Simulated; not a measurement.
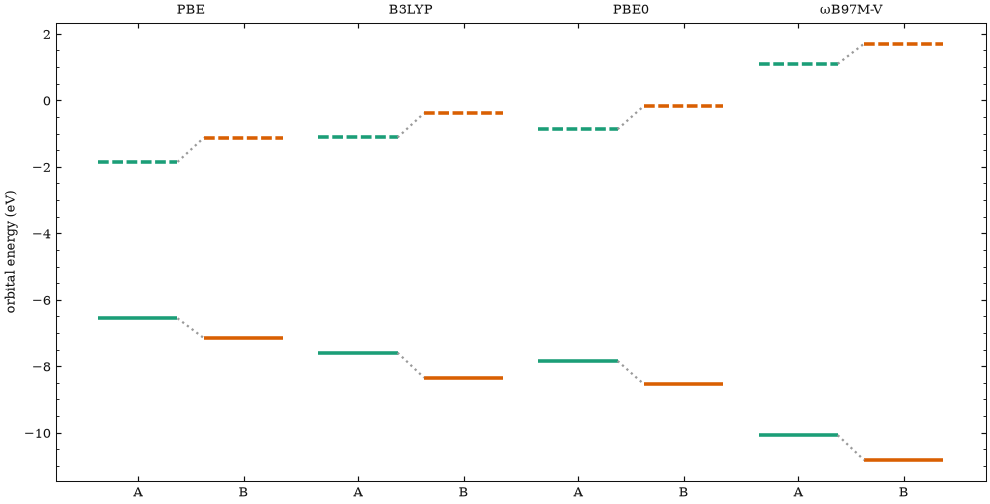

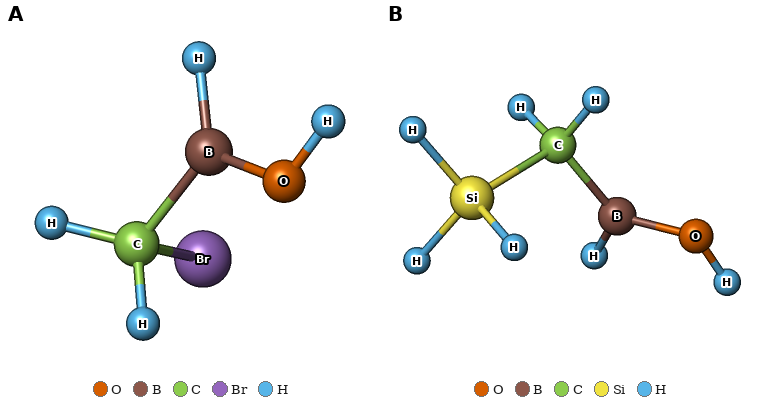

One change: A, CH₄BBrO (SMILES OBCBr), becomes B, CH₇BOSi (SMILES OBC[SiH3]). Br on C is replaced by SiH₃. HOMO (solid) and LUMO (dashed) computed in def2-TZVPP at PBE0-D4/def2-TZVP geometries, both minima by their frequencies, gas phase. Empty levels above zero depend strongly on the basis.

### What does the change do to HOMO and LUMO?

PBE: the HOMO falls by 0.59 eV, the LUMO rises by 0.73 eV, and the separation goes from 4.70 to 6.03 eV. B3LYP: the HOMO falls by 0.75 eV, the LUMO rises by 0.73 eV, and the separation goes from 6.48 to 7.95 eV. PBE0: the HOMO falls by 0.70 eV, the LUMO rises by 0.71 eV, and the separation goes from 6.97 to 8.38 eV. ωB97M-V: the HOMO falls by 0.75 eV, the LUMO rises by 0.61 eV, and the separation goes from 11.17 to 12.53 eV.

### Do the functionals agree on the effect?

They agree on the direction for both levels; the HOMO shift lies between −0.75 and −0.59 eV and the LUMO shift between 0.61 and 0.73 eV, while the separations themselves differ by up to 6.5 eV between functionals.

Known limits of this run: one conformer of each flexible molecule.
